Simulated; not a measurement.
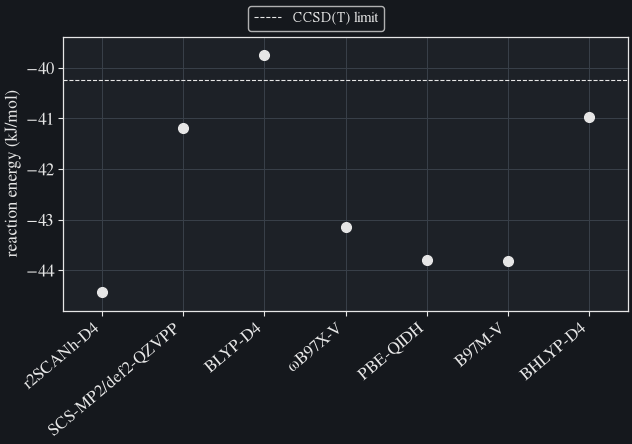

Electronic reaction energy of BSi₂NH₈ (B[SiH2]N[SiH3]) + HCl (Cl) → BSiH₄Cl (B[SiH2]Cl) + SiNH₅ (N[SiH3]) (SMILES in brackets) at several levels (functionals in def2-TZVPP unless a basis is named), isolated molecules at PBE0-D4 triple-zeta geometries, minima by their frequencies, no zero-point or thermal terms. The line is frozen-core CCSD(T) at the basis limit (MP2 extrapolated from triple and quadruple zeta, plus CCSD(T) less MP2 in a smaller set). PBE-QIDH holds a correlation term that converges slowly with the basis, so part of the distance to the limit is basis error. No dispersion term is added to PBE-QIDH. The distance of SCS-MP2/def2-QZVPP to the limit includes basis error.

Question: What do zero-point energy and temperature add?

Answer: Zero-point change 9.3 kJ/mol; at 298.15 K and 1 bar the CCSD(T) limit plus thermal terms gives an enthalpy of reaction of −33.4 and a free energy of −37.6 kJ/mol (harmonic PBE0-D4 modes, ideal gas).

Question: Give the values.

Answer:
| level | kJ/mol | less CCSD(T) limit |
| --- | --- | --- |
| r2SCANh-D4 | −44.4 | −4.2 |
| SCS-MP2/def2-QZVPP | −41.2 | −0.9 |
| BLYP-D4 | −39.8 | 0.5 |
| ωB97X-V | −43.1 | −2.9 |
| PBE-QIDH | −43.8 | −3.6 |
| B97M-V | −43.8 | −3.6 |
| BHLYP-D4 | −41.0 | −0.7 |
| CCSD(T) limit | −40.2 | 0.0 |

Caveats: one conformer of each flexible molecule.
